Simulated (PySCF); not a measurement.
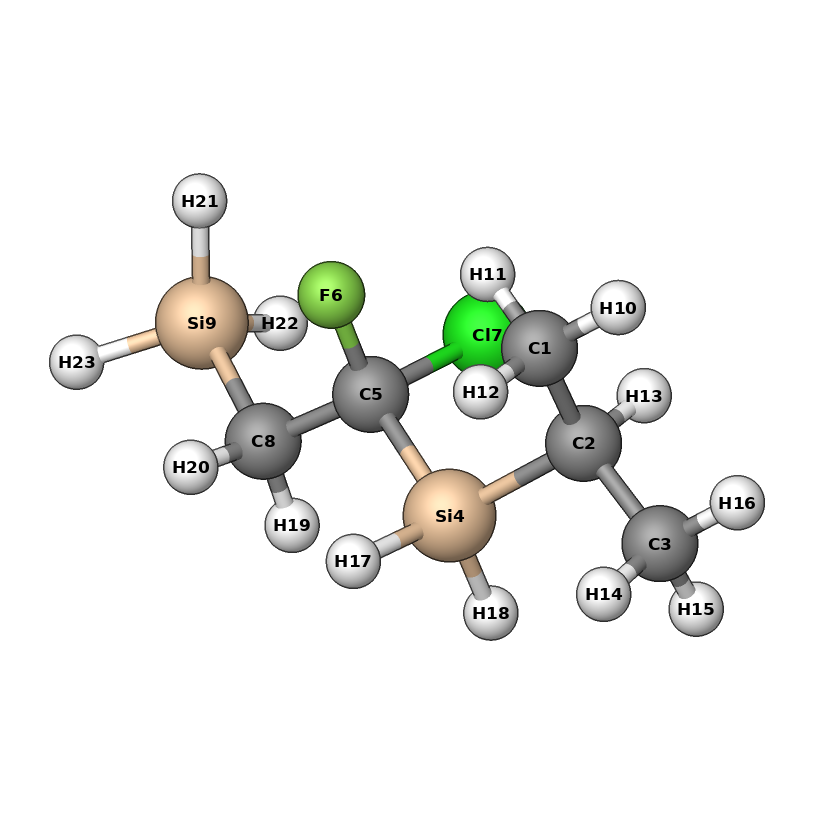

Every bond is drawn as one stick. The computed structure is the end point of a GFN2-xTB optimisation. No frequency run is at hand to confirm it as a minimum. Method: PBE0/pcSseg-1 (PySCF 2.14.0).

Which bond between heavy atoms has the lowest Mayer bond order?

Si4–C5, 0.75, at 1.934 Å.

List the Mayer bond orders of C1–C2, C2–C3, C2–Si4, Si4–C5, C5–F6, C5–Cl7, C5–C8, C8–Si9 (bonds between heavy atoms, one of each equivalent set).

```tsv
bond	Mayer order	length (Å)
C1–C2	1.03	1.530
C2–C3	1.04	1.527
C2–Si4	0.90	1.904
Si4–C5	0.75	1.934
C5–F6	0.86	1.380
C5–Cl7	1.00	1.797
C5–C8	0.99	1.509
C8–Si9	0.86	1.914
```

The geometry is semi-empirical. Around Si such bond lengths and angles can be off by a tenth of an ångström or more and by several degrees, and values that hang on the shape move with them.

The PBE0/pcSseg-1 NMR shielding run behind this (23 atoms in its input) took 2.2 min on one thread of Arm Neoverse N1, with a peak memory of 1.1 GiB. The host was shared with other jobs.
